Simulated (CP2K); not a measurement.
# SiH (SMILES [SiH]) at UPBE-D3(0)/aug-TZV2P-GTH (core potential, electric field (0, 0, -0.005) a.u., ngrids 4)

Aim: the vertical doublet–quartet gap of SiH at UPBE-D3(0)/aug-TZV2P-GTH (core potential, electric field (0, 0, -0.005) a.u., ngrids 4), from 2 runs. 

Program for the calculation: CP2K 2026.2.

3 further runs of the same task are left out: 3 that didn't finish.

### Step 1. Starting point

SiH has 2 atoms, charge 0, and is taken as a doublet. SMILES: `[SiH]`. Geometry: relaxed at PBE0-D4/def2-TZVP.

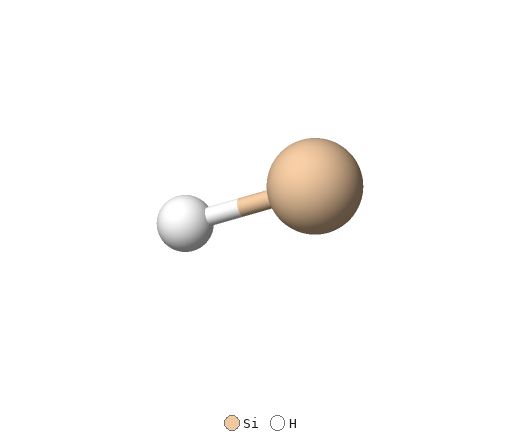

Viewed from a chosen angle; silicon light orange, hydrogen white.

### Step 2. Energy and forces at UPBE-D3(0)/aug-TZV2P-GTH (core potential, electric field (0, 0, -0.005) a.u., ngrids 4)

Input file molecule.xyz:

```xyz
2

Si     0.000000     0.000000    -0.007580
H      0.000000     0.000000     1.524140
```

Input file cp2k_ase.py:

```python
import numpy as np
from ase.io import read
from ase.calculators.cp2k import CP2K

atoms = read("molecule.xyz")
atoms.set_cell([8.6, 8.6, 10.1])
atoms.center()
cp2k_input = """
&FORCE_EVAL
    METHOD QS
    &DFT
        BASIS_SET_FILE_NAME GTH_BASIS_SETS
        POTENTIAL_FILE_NAME GTH_POTENTIALS
        MULTIPLICITY 2
        LSD T
        &QS
            METHOD GPW
            EPS_DEFAULT 1.0E-10
        &END QS
        &MGRID
            CUTOFF 320
            REL_CUTOFF 60
            NGRIDS 4
        &END MGRID
        &POISSON
            PERIODIC NONE
            POISSON_SOLVER MULTIPOLE
        &END POISSON
        &SCF
            SCF_GUESS ATOMIC
            EPS_SCF 1.0E-05
            MAX_SCF 50
            &OT
                MINIMIZER DIIS
                PRECONDITIONER FULL_ALL
            &END OT
            &OUTER_SCF
                EPS_SCF 1.0E-05
                MAX_SCF 5
            &END OUTER_SCF
        &END SCF
        &XC
            &XC_FUNCTIONAL PBE
            &END XC_FUNCTIONAL
            &VDW_POTENTIAL
                POTENTIAL_TYPE PAIR_POTENTIAL
                &PAIR_POTENTIAL
                    TYPE DFTD3
                    PARAMETER_FILE_NAME dftd3.dat
                    REFERENCE_FUNCTIONAL PBE
                    R_CUTOFF 15
                &END PAIR_POTENTIAL
            &END VDW_POTENTIAL
        &END XC
        &EXTERNAL_POTENTIAL
            FUNCTION A*(Z-B)
            PARAMETERS A B
            VALUES 0.005 5.05
            UNITS hartree*bohr^-1 angstrom
        &END EXTERNAL_POTENTIAL
        &PRINT
            &MOMENTS
                PERIODIC F
                REFERENCE COM
                MAX_MOMENT 1
            &END MOMENTS
            &MO_CUBES
                NLUMO 3
                NHOMO -1
                WRITE_CUBE F
            &END MO_CUBES
            &HIRSHFELD OFF
            &END HIRSHFELD
        &END PRINT
    &END DFT
    &SUBSYS
        &KIND Si
            BASIS_SET aug-TZV2P-GTH-q4
            POTENTIAL GTH-PBE-q4
        &END KIND
        &KIND H
            BASIS_SET aug-TZV2P-GTH-q1
            POTENTIAL GTH-PBE-q1
        &END KIND
    &END SUBSYS
&END FORCE_EVAL
"""
cp2k = CP2K(command="cp2k.psmp -s", label="molecule", inp=cp2k_input, basis_set=None, basis_set_file=None, potential_file=None, pseudo_potential=None, xc=None, cutoff=None, max_scf=None, charge=None, uks=False,
            force_eval_method=None, print_level="LOW", poisson_solver=None, stress_tensor=False)
atoms.calc = cp2k
print("E / eV:", round(atoms.get_potential_energy(), 6))
forces = atoms.get_forces()
print(np.array2string(forces, precision=5, suppress_small=True))
print("largest force / (eV/A): %.4f" % np.linalg.norm(forces, axis=1).max())
```

Run with:

```
$ OMP_NUM_THREADS=1 python cp2k_ase.py
```

Standard output:

```text
E / eV: -119.285825
[[ 0.       0.      -0.35183]
 [-0.      -0.       0.35135]]
largest force / (eV/A): 0.3518
```

molecule.out:

```text
CP2K| version string:                                       CP2K version 2026.2
 CP2K| Input file name                                              molecule.inp

[... 106 lines left out ...]
  Decoupling Energy:                                               0.0001134621
[... 33 lines left out ...]
  Decoupling Energy:                                               0.0001270139
[... 33 lines left out ...]
  Decoupling Energy:                                               0.0001270149
[... 51 lines left out ...]
  Decoupling Energy:                                               0.0001269998
[... 33 lines left out ...]
  Decoupling Energy:                                               0.0001270001
[... 33 lines left out ...]
  Decoupling Energy:                                               0.0001270093
[... 50 lines left out ...]
 WARNING : did not converge in ot_eigensolver
 number of iterations          299  exceeded maximum
[... 6 lines left out ...]
 WARNING : did not converge in ot_eigensolver
 number of iterations          299  exceeded maximum
[... 5 lines left out ...]
  Decoupling Energy:                                               0.0001269968
[... 27 lines left out ...]
 -------------------------------------------------------------------------------
```

It took 1.7 min on 1 thread of Arm Neoverse V2, shared host; peak memory 0.66 GiB.

### Step 3. The quartet, same level

molecule.xyz is that of step 2.

Input file calc.py:

```python
import numpy as np
from ase.io import read
from ase.calculators.cp2k import CP2K

atoms = read("molecule.xyz")
atoms.set_cell([8.6, 8.6, 10.1])
atoms.center()
cp2k_input = """
&FORCE_EVAL
    METHOD QUICKSTEP
    &DFT
        BASIS_SET_FILE_NAME GTH_BASIS_SETS
        POTENTIAL_FILE_NAME GTH_POTENTIALS
        MULTIPLICITY 4
        LSD T
        &QS
            METHOD GPW
            EPS_DEFAULT 1.0E-10
        &END QS
        &MGRID
            CUTOFF 320
            REL_CUTOFF 60
            NGRIDS 4
        &END MGRID
        &POISSON
            PERIODIC NONE
            POISSON_SOLVER MULTIPOLE
        &END POISSON
        &SCF
            SCF_GUESS ATOMIC
            EPS_SCF 1.0E-06
            MAX_SCF 40
            &OT
                MINIMIZER DIIS
                PRECONDITIONER FULL_ALL
            &END OT
            &OUTER_SCF
                EPS_SCF 1.0E-06
                MAX_SCF 2
            &END OUTER_SCF
        &END SCF
        &XC
            &XC_FUNCTIONAL PBE
            &END XC_FUNCTIONAL
            &VDW_POTENTIAL
                POTENTIAL_TYPE PAIR_POTENTIAL
                &PAIR_POTENTIAL
                    TYPE DFTD3
                    PARAMETER_FILE_NAME dftd3.dat
                    REFERENCE_FUNCTIONAL PBE
                    R_CUTOFF 15
                &END PAIR_POTENTIAL
            &END VDW_POTENTIAL
        &END XC
        &EXTERNAL_POTENTIAL
            FUNCTION A*(Z-B)
            PARAMETERS A B
            VALUES 0.005 5.05
            UNITS hartree*bohr^-1 angstrom
        &END EXTERNAL_POTENTIAL
        &PRINT
            &MOMENTS
                PERIODIC F
                REFERENCE COM
                MAX_MOMENT 1
            &END MOMENTS
            &MO_CUBES
                NLUMO 2
                NHOMO -1
                WRITE_CUBE F
            &END MO_CUBES
            &HIRSHFELD OFF
            &END HIRSHFELD
        &END PRINT
    &END DFT
    &SUBSYS
        &KIND Si
            BASIS_SET aug-TZV2P-GTH-q4
            POTENTIAL GTH-PBE-q4
        &END KIND
        &KIND H
            BASIS_SET aug-TZV2P-GTH-q1
            POTENTIAL GTH-PBE-q1
        &END KIND
    &END SUBSYS
&END FORCE_EVAL
"""
calc = CP2K(command="cp2k.psmp -s", label="calc", inp=cp2k_input, basis_set=None, basis_set_file=None, potential_file=None, pseudo_potential=None, xc=None, cutoff=None, max_scf=None, charge=None, uks=False,
            force_eval_method=None, print_level="LOW", poisson_solver=None, stress_tensor=False)
atoms.calc = calc
print("E / eV:", round(atoms.get_potential_energy(), 6))
forces = atoms.get_forces()
print(np.array2string(forces, precision=5, suppress_small=True))
print("largest force / (eV/A): %.4f" % np.linalg.norm(forces, axis=1).max())
```

Run with:

```
$ OMP_NUM_THREADS=1 python calc.py
```

Standard output:

```text
E / eV: -117.759598
[[ 0.00001  0.       0.3396 ]
 [-0.00001 -0.      -0.33983]]
largest force / (eV/A): 0.3398
```

calc.out:

```text
CP2K| version string:                                       CP2K version 2026.2
 CP2K| Input file name                                                  calc.inp

[... 80 lines left out ...]
  Step     Update method      Time    Convergence         Total energy    Change
[... 7 lines left out ...]
  Decoupling Energy:                                               0.0001234921
[... 7 lines left out ...]
  Decoupling Energy:                                               0.0001212785
[... 7 lines left out ...]
  Decoupling Energy:                                               0.0001210859
[... 14 lines left out ...]
  Hartree energy:                                               6.23320607819073
[... 5 lines left out ...]
  outer SCF iter =    1 RMS gradient =   0.73E-06 energy =         -4.3275857737
[... 27 lines left out ...]
 WARNING : did not converge in ot_eigensolver
 number of iterations          299  exceeded maximum
[... 6 lines left out ...]
 WARNING : did not converge in ot_eigensolver
 number of iterations          299  exceeded maximum
[... 5 lines left out ...]
  Decoupling Energy:                                               0.0001210890
[... 27 lines left out ...]
 -------------------------------------------------------------------------------
```

Wall time 18 s (1 thread of Arm Neoverse V2, shared host); peak memory 0.66 GiB.

### Step 4. Results

Level: UPBE-D3(0)/aug-TZV2P-GTH (core potential, electric field (0, 0, -0.005) a.u., ngrids 4).

| quantity | value |
| --- | --- |
| doublet: total energy | -4.38367 Eh |
| doublet: dipole moment | 0.37 D |
| doublet: dispersion energy | 0.00 kJ/mol |
| doublet: ⟨S²⟩ | 0.756 |
| quartet: total energy | -4.32759 Eh |
| quartet: dipole moment | 0.51 D |
| quartet: dispersion energy | 0.00 kJ/mol |
| quartet: ⟨S²⟩ | 3.751 |
| vertical energy of the quartet above the doublet | 1.526 eV |

What this shows: At this shape the quartet lies 1.53 eV (147 kJ/mol) above the doublet.
